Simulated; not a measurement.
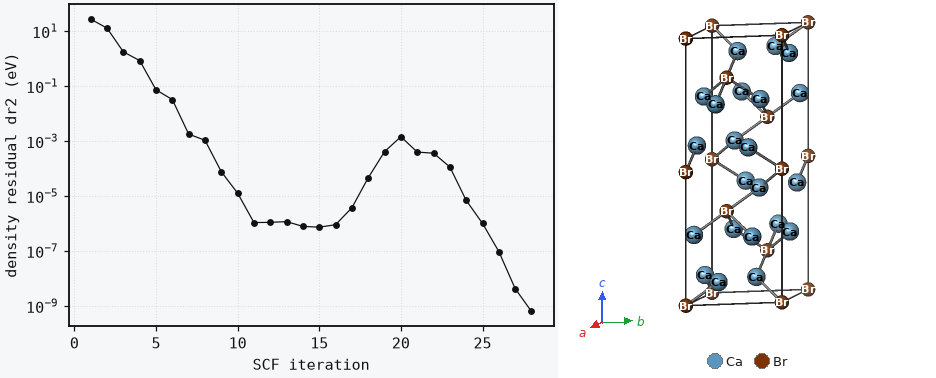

Beside the plot: the structure in its conventional cell.

The plot shows the SCF iterations of a calculation: density residual dr2. dr2 is the charge part; the magnetisation has a residual of its own.

Ca$_{3}$Br (8 atoms in the cell), run with an electronic-structure code.

```
crystal:
  lattice:
    - [3.6612086252, 2.1137997853, 6.6208051362]
    - [-3.6612086252, 2.1137997853, 6.6208051362]
    - [0.0, -4.2275995706, 6.6208051362]
  atoms:
    - { symbol: Ca, position: [0.5593780285, 0.9406219715, 0.25], spin: 0.2 }
    - { symbol: Ca, position: [0.25, 0.5593780285, 0.9406219715], spin: 0.2 }
    - { symbol: Ca, position: [0.9406219715, 0.25, 0.5593780285], spin: 0.2 }
    - { symbol: Ca, position: [0.4406219715, 0.0593780285, 0.75], spin: 0.2 }
    - { symbol: Ca, position: [0.75, 0.4406219715, 0.0593780285], spin: 0.2 }
    - { symbol: Ca, position: [0.0593780285, 0.75, 0.4406219715], spin: 0.2 }
    - { symbol: Br, position: [0.0, 0.0, 0.0], spin: 0.2 }
    - { symbol: Br, position: [0.5, 0.5, 0.5], spin: 0.2 }
basis:
  ecutwfc: 420
kpoints:
  mp_grid: { grid: [6, 6, 6] }
hamiltonian:
  xc: pbe
scf:
  occupations: { method: gaussian, width: 0.1 }
output:
  forces: true
  eigenvalues: true
  stress: true
magnetization:
  spin_polarized: true
```

Launched with:
```bash
dft run input.yaml --threads 1 --pin off --max-ram 2560MiB --backend cpu --events-out ev --progress --plain --runs-dir out
```

Q: How did this run end?

A: It was still iterating, at step 28, when the time limit ended it. The residual is still falling at the last step (down to 6 × 10⁻¹⁰). The program keeps the magnetisation out of the quasi-Newton mixer until iteration 7 and then restarts the mixer with it.

Q: What is the residual at the start and at the end?

A: It starts near 30 and ends near 6 × 10⁻¹⁰ eV.

Run time: the run behind this (8 atoms in its input) was stopped at its time limit after 82 s of wall time on one thread of Intel Xeon 6975P-C (Granite Rapids), with a peak memory of 0.97 GiB. The host was shared, and the program was a development build.
